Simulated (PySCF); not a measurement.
**C₂H₈B₂O₂: core binding energies at several levels of theory**

Aim: compute the core binding energies of C₂H₈B₂O₂ (`CBOBOC`) at several levels, and see how far they spread and what each costs.

Computed with PySCF 2.14.0, with density-fitted response routines of our own, on a single molecule in the gas phase. Atoms count from 0, in the outputs and in this text.

### 1 Starting geometry

14 atoms, charge 0, multiplicity 1; geometry from: PBE0-D3(BJ)/def2-SVP.

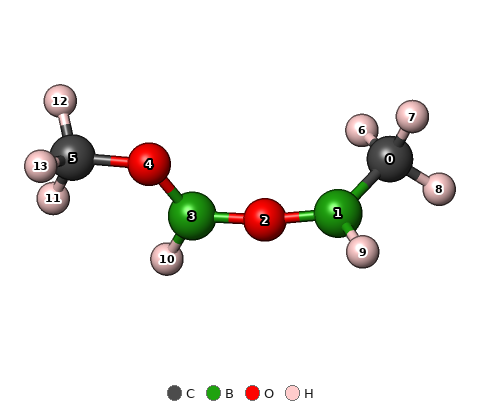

The starting geometry (carbon dark grey, boron green, oxygen red, hydrogen pink), atoms numbered.

### 2 X-ray photoelectron lines: SCAN, X2C

Job settings and geometry (Å):

```
{"job": {"kind": "xps"}, "charge": 0, "multiplicity": 1}
C     -2.284210    -0.277580     0.662967
B     -1.194777     0.842475     0.790345
O      0.019969     0.718827     0.236795
B      1.211485     0.402570    -0.295526
O      2.099910    -0.276907     0.460424
C      3.377026    -0.618382    -0.004782
H     -1.985091    -1.123950     0.027824
H     -2.519507    -0.660483     1.671905
H     -3.228893     0.146618     0.283430
H     -1.417830     1.869426     1.402908
H      1.470474     0.738585    -1.431136
H      3.544674    -0.279342    -1.040824
H      3.504330    -1.711615     0.033635
H      4.141651    -0.161732     0.643220
```

Level: delta-SCF UKS SCAN, pcX-2 on the ionised atom, pcseg-1 elsewhere, spin-free X2C.

On the command line:

```
> OMP_NUM_THREADS=1 python probes_run.py task.json out
```

One launch serves the whole session: the jobs run in the order shown.

What it wrote:

```text
ground state, core basis on atom 0 (C), 155 functions
  cycle   1  E = -281.13438724  |g| = 8.34e-01
  cycle   2  E = -280.84193275  |g| = 1.47e+00
  cycle   3  E = -281.26817811  |g| = 1.78e-01
  cycle   4  E = -281.27444487  |g| = 5.99e-02
  cycle   5  E = -281.27514515  |g| = 2.50e-02
  cycle   6  E = -281.27525482  |g| = 8.76e-03
  cycle   7  E = -281.27526940  |g| = 1.35e-03
  cycle   8  E = -281.27526974  |g| = 4.53e-04
  E(ground) = -281.28956297 Eh
hole in C 1s of atom 0
  cycle   1  E = -270.06038629  |g| = 1.50e+00
  cycle   2  E = -269.60512896  |g| = 1.66e+00
  cycle   3  E = -270.57116749  |g| = 3.42e-01
  cycle   4  E = -270.58364062  |g| = 2.90e-01
  cycle   5  E = -270.61597689  |g| = 4.44e-02
  cycle   6  E = -270.61647564  |g| = 2.24e-02
  cycle   7  E = -270.61663646  |g| = 9.77e-03
  cycle   8  E = -270.61667520  |g| = 1.90e-03
  cycle   9  E = -270.61667786  |g| = 7.42e-04
  cycle  10  E = -270.61667810  |g| = 3.07e-04
  E(ion) = -270.62919083 Eh   <S^2> = 0.7657   hole on atom = 1.000   binding energy = 290.084 eV
ground state, core basis on atom 1 (B), 155 functions
  cycle   1  E = -281.27143005  |g| = 4.93e-02
  cycle   2  E = -281.27135422  |g| = 3.07e-02
  cycle   3  E = -281.27149242  |g| = 2.05e-02
  cycle   4  E = -281.27157666  |g| = 7.00e-03
  cycle   5  E = -281.27158656  |g| = 9.24e-04
  cycle   6  E = -281.27158579  |g| = 3.64e-04
  E(ground) = -281.28707272 Eh
hole in B 1s of atom 1
  cycle   1  E = -273.64149981  |g| = 1.16e+00
  cycle   2  E = -271.52710652  |g| = 1.95e+00
  cycle   3  E = -273.78035843  |g| = 7.13e-01
  cycle   4  E = -273.99263518  |g| = 3.24e-01
  cycle   5  E = -274.02090094  |g| = 2.25e-01
  cycle   6  E = -274.03918705  |g| = 7.82e-02
  cycle   7  E = -274.04161102  |g| = 2.65e-02
  cycle   8  E = -274.04188650  |g| = 7.30e-03
  cycle   9  E = -274.04191992  |g| = 3.00e-03
  cycle  10  E = -274.04192850  |g| = 1.48e-03
  cycle  11  E = -274.04193096  |g| = 8.01e-04
  cycle  12  E = -274.04193126  |g| = 2.25e-04
  E(ion) = -274.05702784 Eh   <S^2> = 0.7872   hole on atom = 1.000   binding energy = 196.740 eV
ground state, core basis on atom 2 (O), 155 functions
  cycle   1  E = -281.30750241  |g| = 1.13e-01
  cycle   2  E = -281.30465540  |g| = 1.45e-01
  cycle   3  E = -281.30791960  |g| = 4.77e-02
  cycle   4  E = -281.30829129  |g| = 1.03e-02
  cycle   5  E = -281.30831412  |g| = 7.88e-04
  cycle   6  E = -281.30831252  |g| = 2.70e-04
  E(ground) = -281.31874139 Eh
hole in O 1s of atom 2
  cycle   1  E = -260.69072267  |g| = 2.23e+00
  cycle   2  E = -260.23721720  |g| = 2.19e+00
  cycle   3  E = -261.42134286  |g| = 5.03e-01
  cycle   4  E = -261.41599547  |g| = 4.96e-01
  cycle   5  E = -261.51224482  |g| = 7.26e-02
  cycle   6  E = -261.51404843  |g| = 2.94e-02
  cycle   7  E = -261.51450834  |g| = 3.83e-03
  cycle   8  E = -261.51451513  |g| = 1.32e-03
  cycle   9  E = -261.51451648  |g| = 4.70e-04
  E(ion) = -261.52498157 Eh   <S^2> = 0.7607   hole on atom = 1.000   binding energy = 538.616 eV
ground state, core basis on atom 3 (B), 155 functions
  cycle   1  E = -281.27219644  |g| = 1.26e-01
  cycle   2  E = -281.26562203  |g| = 2.22e-01
  cycle   3  E = -281.27465707  |g| = 1.84e-02
  cycle   4  E = -281.27469487  |g| = 1.37e-02
  cycle   5  E = -281.27473110  |g| = 3.26e-03
  cycle   6  E = -281.27473339  |g| = 4.35e-04
  E(ground) = -281.29007198 Eh
hole in B 1s of atom 3
  cycle   1  E = -273.62470706  |g| = 1.17e+00
  cycle   2  E = -271.91979291  |g| = 1.88e+00
  cycle   3  E = -273.83314547  |g| = 5.56e-01
  cycle   4  E = -273.98218768  |g| = 3.06e-01
  cycle   5  E = -274.00371260  |g| = 2.16e-01
  cycle   6  E = -274.02007993  |g| = 7.58e-02
  cycle   7  E = -274.02230777  |g| = 2.60e-02
  cycle   8  E = -274.02260774  |g| = 8.70e-03
  cycle   9  E = -274.02266819  |g| = 3.75e-03
  cycle  10  E = -274.02268403  |g| = 2.33e-03
  cycle  11  E = -274.02268976  |g| = 8.73e-04
  cycle  12  E = -274.02269033  |g| = 1.78e-04
  E(ion) = -274.03757444 Eh   <S^2> = 0.7963   hole on atom = 1.000   binding energy = 197.351 eV
ground state, core basis on atom 4 (O), 155 functions
  cycle   1  E = -281.30664993  |g| = 1.03e-01
  cycle   2  E = -281.30532904  |g| = 9.96e-02
  cycle   3  E = -281.30645799  |g| = 5.89e-02
  cycle   4  E = -281.30705225  |g| = 7.66e-03
  cycle   5  E = -281.30706314  |g| = 1.30e-03
  cycle   6  E = -281.30706427  |g| = 2.72e-04
  E(ground) = -281.31870277 Eh
hole in O 1s of atom 4
  cycle   1  E = -260.68881171  |g| = 2.23e+00
  cycle   2  E = -260.00175381  |g| = 2.31e+00
  cycle   3  E = -261.39818195  |g| = 5.32e-01
  cycle   4  E = -261.41292857  |g| = 4.84e-01
  cycle   5  E = -261.50666113  |g| = 9.22e-02
  cycle   6  E = -261.50948577  |g| = 3.13e-02
  cycle   7  E = -261.50998530  |g| = 6.46e-03
  cycle   8  E = -261.51000683  |g| = 2.28e-03
  cycle   9  E = -261.51000979  |g| = 9.25e-04
  cycle  10  E = -261.51000910  |g| = 2.61e-04
  E(ion) = -261.52247458 Eh   <S^2> = 0.7619   hole on atom = 1.000   binding energy = 538.683 eV
ground state, core basis on atom 5 (C), 155 functions
  cycle   1  E = -281.27696815  |g| = 9.38e-02
  cycle   2  E = -281.27395170  |g| = 1.48e-01
  cycle   3  E = -281.27792979  |g| = 2.08e-02
  cycle   4  E = -281.27798669  |g| = 1.21e-02
  cycle   5  E = -281.27801201  |g| = 9.72e-04
  cycle   6  E = -281.27801305  |g| = 2.72e-04
  E(ground) = -281.29175931 Eh
hole in C 1s of atom 5
  cycle   1  E = -269.97872893  |g| = 1.49e+00
  cycle   2  E = -267.24557611  |g| = 2.41e+00
  cycle   3  E = -270.07049731  |g| = 9.83e-01
  cycle   4  E = -270.44402244  |g| = 4.53e-01
  cycle   5  E = -270.51842953  |g| = 1.29e-01
  cycle   6  E = -270.52363370  |g| = 4.89e-02
  cycle   7  E = -270.52484976  |g| = 1.26e-02
  cycle   8  E = -270.52491860  |g| = 7.12e-03
  cycle   9  E = -270.52494001  |g| = 3.30e-03
  cycle  10  E = -270.52494550  |g| = 1.34e-03
  cycle  11  E = -270.52494778  |g| = 4.12e-04
  E(ion) = -270.53860860 Eh   <S^2> = 0.7711   hole on atom = 1.000   binding energy = 292.608 eV
```

Wall time 42 s (1 thread of Arm Neoverse V1, shared host); peak memory 0.53 GiB.

Binding energies by hole, beside the orbital energy of the ground state; the difference holds orbital relaxation and, for a density functional, its self-interaction error:

| hole | stands for | environment | ΔSCF (eV) | −ε (eV) | ⟨S²⟩ |
| --- | --- | --- | --- | --- | --- |
| C1s on C0 | C0 | methyl carbon bonded to B | 290.08 | 272.8 | 0.766 |
| B1s on B1 | B1 | boron bonded to C, O, H | 196.74 | 180.7 | 0.787 |
| O1s on O2 | O2 | oxygen bonded to 2 B | 538.62 | 517.0 | 0.761 |
| B1s on B3 | B3 | boron bonded to 2 O, H | 197.35 | 181.2 | 0.796 |
| O1s on O4 | O4 | oxygen bonded to C, B | 538.68 | 517.0 | 0.762 |
| C1s on C5 | C5 | methyl carbon bonded to O | 292.61 | 275.1 | 0.771 |

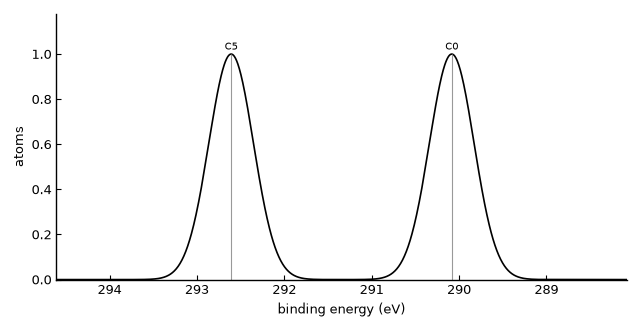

The C1s photoelectron lines, weighted by the number of atoms. Lines are broadened to a width of 0.60 eV (Gaussian).

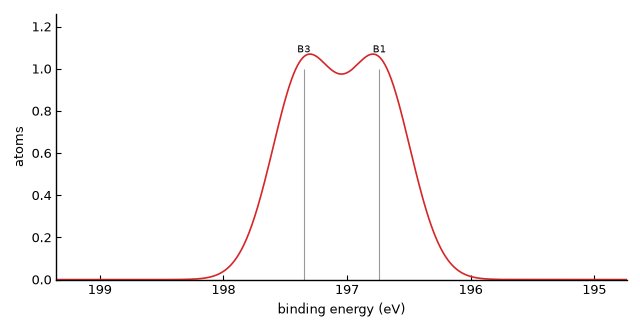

The B1s photoelectron lines, weighted by the number of atoms. Lines are broadened to a width of 0.60 eV (Gaussian).

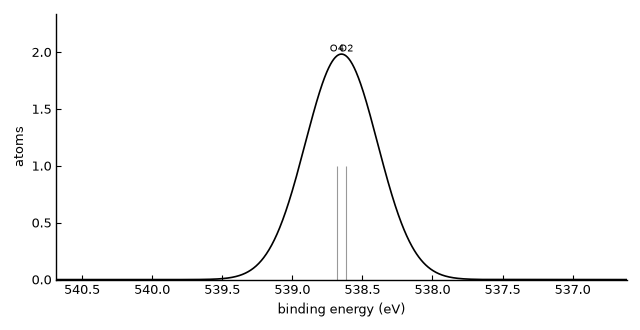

The O1s photoelectron lines, weighted by the number of atoms. Lines are broadened to a width of 0.60 eV (Gaussian).

### 3 Core-electron binding energies: B3LYP, X2C

Same as in step 2 but for these lines:

```diff
@@ -1,2 +1,2 @@
-{"job": {"kind": "xps"}, "charge": 0, "multiplicity": 1}
+{"job": {"kind": "xps", "xc": "B3LYP"}, "charge": 0, "multiplicity": 1}
 C     -2.284210    -0.277580     0.662967
```

Method: delta-SCF UKS B3LYP, pcX-2 on the ionised atom, pcseg-1 elsewhere, spin-free X2C.

What it wrote:

```text
ground state, core basis on atom 0 (C), 155 functions
  cycle   1  E = -281.29468941  |g| = 8.26e-01
  cycle   2  E = -281.07412442  |g| = 1.36e+00
  cycle   3  E = -281.42602664  |g| = 1.18e-01
  cycle   4  E = -281.42854914  |g| = 5.13e-02
  cycle   5  E = -281.42908472  |g| = 1.57e-02
  cycle   6  E = -281.42912714  |g| = 4.55e-03
  cycle   7  E = -281.42913063  |g| = 3.88e-04
  E(ground) = -281.42931019 Eh
hole in C 1s of atom 0
  cycle   1  E = -270.21701893  |g| = 1.51e+00
  cycle   2  E = -269.86384271  |g| = 1.61e+00
  cycle   3  E = -270.73652529  |g| = 2.69e-01
  cycle   4  E = -270.75188877  |g| = 1.86e-01
  cycle   5  E = -270.76475559  |g| = 2.24e-02
  cycle   6  E = -270.76492617  |g| = 9.85e-03
  cycle   7  E = -270.76496184  |g| = 2.63e-03
  cycle   8  E = -270.76496660  |g| = 7.68e-04
  cycle   9  E = -270.76496686  |g| = 3.77e-04
  E(ion) = -270.76501659 Eh   <S^2> = 0.7591   hole on atom = 1.000   binding energy = 290.190 eV
ground state, core basis on atom 1 (B), 155 functions
  cycle   1  E = -281.42698060  |g| = 3.35e-02
  cycle   2  E = -281.42699086  |g| = 1.28e-02
  cycle   3  E = -281.42699885  |g| = 1.18e-02
  cycle   4  E = -281.42702405  |g| = 2.96e-03
  cycle   5  E = -281.42702683  |g| = 3.17e-04
  E(ground) = -281.42710762 Eh
hole in B 1s of atom 1
  cycle   1  E = -273.78132639  |g| = 1.16e+00
  cycle   2  E = -271.81709748  |g| = 1.87e+00
  cycle   3  E = -273.94654868  |g| = 6.84e-01
  cycle   4  E = -274.14372024  |g| = 2.85e-01
  cycle   5  E = -274.17347486  |g| = 1.68e-01
  cycle   6  E = -274.18304832  |g| = 5.78e-02
  cycle   7  E = -274.18434264  |g| = 2.31e-02
  cycle   8  E = -274.18454517  |g| = 5.07e-03
  cycle   9  E = -274.18456738  |g| = 2.10e-03
  cycle  10  E = -274.18457280  |g| = 1.03e-03
  cycle  11  E = -274.18457590  |g| = 3.85e-04
  E(ion) = -274.18457932 Eh   <S^2> = 0.7661   hole on atom = 1.000   binding energy = 197.079 eV
ground state, core basis on atom 2 (O), 155 functions
  cycle   1  E = -281.45901849  |g| = 7.00e-02
  cycle   2  E = -281.45864072  |g| = 5.76e-02
  cycle   3  E = -281.45899387  |g| = 3.64e-02
  cycle   4  E = -281.45921143  |g| = 3.48e-03
  cycle   5  E = -281.45921403  |g| = 8.35e-04
  cycle   6  E = -281.45921457  |g| = 1.20e-04
  E(ground) = -281.45904461 Eh
hole in O 1s of atom 2
  cycle   1  E = -260.85408920  |g| = 2.24e+00
  cycle   2  E = -260.56431406  |g| = 2.12e+00
  cycle   3  E = -261.62848711  |g| = 3.70e-01
  cycle   4  E = -261.63229503  |g| = 3.31e-01
  cycle   5  E = -261.67407456  |g| = 3.67e-02
  cycle   6  E = -261.67449275  |g| = 1.38e-02
  cycle   7  E = -261.67458802  |g| = 1.45e-03
  cycle   8  E = -261.67458848  |g| = 4.51e-04
  E(ion) = -261.67452129 Eh   <S^2> = 0.7562   hole on atom = 1.000   binding energy = 538.364 eV
ground state, core basis on atom 3 (B), 155 functions
  cycle   1  E = -281.42931613  |g| = 7.38e-02
  cycle   2  E = -281.42779524  |g| = 1.14e-01
  cycle   3  E = -281.43008447  |g| = 1.06e-02
  cycle   4  E = -281.43009879  |g| = 6.53e-03
  cycle   5  E = -281.43010701  |g| = 1.34e-03
  cycle   6  E = -281.43010867  |g| = 1.64e-04
  E(ground) = -281.43014543 Eh
hole in B 1s of atom 3
  cycle   1  E = -273.76211040  |g| = 1.17e+00
  cycle   2  E = -272.36669500  |g| = 1.78e+00
  cycle   3  E = -274.02047560  |g| = 4.87e-01
  cycle   4  E = -274.13874497  |g| = 2.38e-01
  cycle   5  E = -274.15392402  |g| = 1.54e-01
  cycle   6  E = -274.16221205  |g| = 4.70e-02
  cycle   7  E = -274.16304627  |g| = 1.45e-02
  cycle   8  E = -274.16313355  |g| = 4.28e-03
  cycle   9  E = -274.16314530  |g| = 1.52e-03
  cycle  10  E = -274.16314830  |g| = 6.59e-04
  cycle  11  E = -274.16314992  |g| = 1.99e-04
  E(ion) = -274.16321514 Eh   <S^2> = 0.7646   hole on atom = 1.000   binding energy = 197.743 eV
ground state, core basis on atom 4 (O), 155 functions
  cycle   1  E = -281.45863355  |g| = 6.93e-02
  cycle   2  E = -281.45836423  |g| = 4.97e-02
  cycle   3  E = -281.45855326  |g| = 3.76e-02
  cycle   4  E = -281.45879034  |g| = 3.43e-03
  cycle   5  E = -281.45879342  |g| = 9.08e-04
  cycle   6  E = -281.45879385  |g| = 1.52e-04
  E(ground) = -281.45893583 Eh
hole in O 1s of atom 4
  cycle   1  E = -260.85402660  |g| = 2.24e+00
  cycle   2  E = -260.47750224  |g| = 2.18e+00
  cycle   3  E = -261.62303782  |g| = 3.81e-01
  cycle   4  E = -261.63300953  |g| = 3.14e-01
  cycle   5  E = -261.67036276  |g| = 3.93e-02
  cycle   6  E = -261.67084783  |g| = 1.04e-02
  cycle   7  E = -261.67090264  |g| = 2.12e-03
  cycle   8  E = -261.67090535  |g| = 6.76e-04
  cycle   9  E = -261.67090530  |g| = 2.63e-04
  E(ion) = -261.67108293 Eh   <S^2> = 0.7567   hole on atom = 1.000   binding energy = 538.455 eV
ground state, core basis on atom 5 (C), 155 functions
  cycle   1  E = -281.43084574  |g| = 6.40e-02
  cycle   2  E = -281.43003699  |g| = 8.39e-02
  cycle   3  E = -281.43124601  |g| = 1.47e-02
  cycle   4  E = -281.43127707  |g| = 6.41e-03
  cycle   5  E = -281.43128584  |g| = 9.30e-04
  cycle   6  E = -281.43128591  |g| = 1.57e-04
  E(ground) = -281.43159916 Eh
hole in C 1s of atom 5
  cycle   1  E = -270.13427173  |g| = 1.50e+00
  cycle   2  E = -267.51866839  |g| = 2.39e+00
  cycle   3  E = -270.30981869  |g| = 8.87e-01
  cycle   4  E = -270.61225943  |g| = 3.96e-01
  cycle   5  E = -270.67017721  |g| = 1.07e-01
  cycle   6  E = -270.67412370  |g| = 3.85e-02
  cycle   7  E = -270.67485252  |g| = 8.99e-03
  cycle   8  E = -270.67488909  |g| = 4.16e-03
  cycle   9  E = -270.67489598  |g| = 1.64e-03
  cycle  10  E = -270.67489706  |g| = 5.03e-04
  cycle  11  E = -270.67489748  |g| = 1.66e-04
  E(ion) = -270.67525097 Eh   <S^2> = 0.7609   hole on atom = 1.000   binding energy = 292.695 eV
```

Wall time 50 s (1 thread of Arm Neoverse V1, shared host); peak memory 0.61 GiB.

Binding energies by hole, beside the orbital energy of the ground state; the difference holds orbital relaxation and, for a density functional, its self-interaction error:

| hole | stands for | environment | ΔSCF (eV) | −ε (eV) | ⟨S²⟩ |
| --- | --- | --- | --- | --- | --- |
| C1s on C0 | C0 | methyl carbon bonded to B | 290.19 | 276.2 | 0.759 |
| B1s on B1 | B1 | boron bonded to C, O, H | 197.08 | 184.3 | 0.766 |
| O1s on O2 | O2 | oxygen bonded to 2 B | 538.36 | 521.3 | 0.756 |
| B1s on B3 | B3 | boron bonded to 2 O, H | 197.74 | 184.9 | 0.765 |
| O1s on O4 | O4 | oxygen bonded to C, B | 538.45 | 521.3 | 0.757 |
| C1s on C5 | C5 | methyl carbon bonded to O | 292.70 | 278.5 | 0.761 |

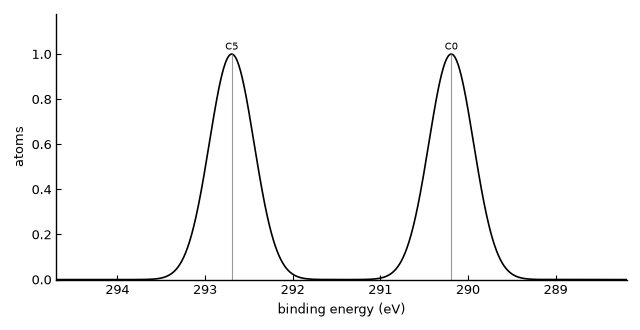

The C1s photoelectron lines, weighted by the number of atoms. Lines are broadened to a width of 0.60 eV (Gaussian).

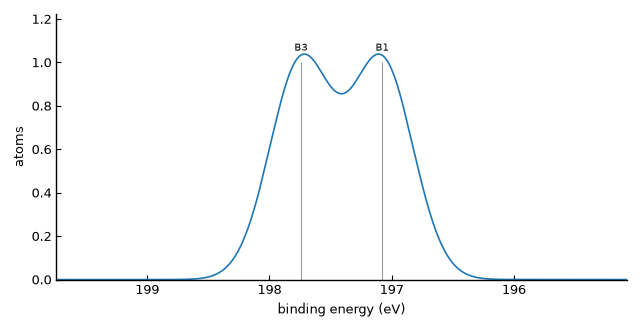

The B1s photoelectron lines, weighted by the number of atoms. Lines are broadened to a width of 0.60 eV (Gaussian).

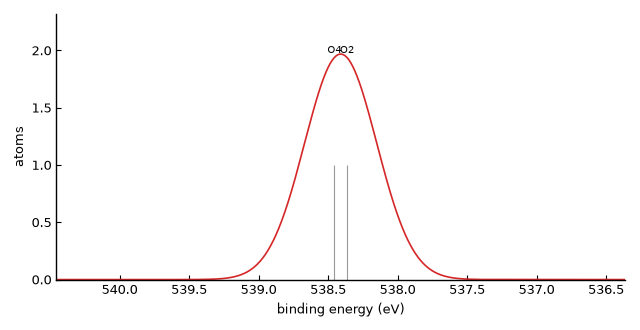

The O1s photoelectron lines, weighted by the number of atoms. Lines are broadened to a width of 0.60 eV (Gaussian).

(Part 1 of 4 ends here.)
